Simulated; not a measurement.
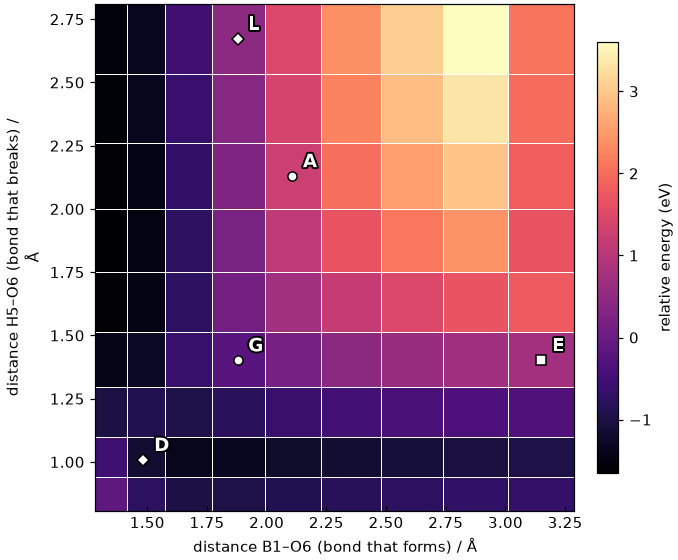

The reacting system CH₅BCl₂O (fragments CH₃BCl₂ + H₂O where the first distance is long, CH₄BClO + ClH where the second is long). First axis: distance B1–O6 (bond that forms). Second axis: distance H5–O6 (bond that breaks). Relaxed at each point: all other coordinates. The scan uses a 9 × 9 grid. Points are written as (first, second). Energies: eV, counted from a guessed transition structure relaxed with its forming and breaking bonds held. Energies and slopes of some neighbouring points disagree (a jump in structure or state, or too coarse a mesh). The reference is spin-restricted, so regions where a bond is pulled apart into radicals lie too high. Theory: RKS PBE-D4/def2-SVP.

In the figure: one coloured cell a grid point, lettered points.

### Rank the lettered points by energy, lowest first.

D (−1.17 eV), G (−0.22 eV), L (0.46 eV), E (0.74 eV), A (1.26 eV).

Time and hardware: the run behind this (10 atoms in its input) needed 33 min (wall time) on one thread of Arm Neoverse V2. The host was shared with other jobs. The program was a development build.
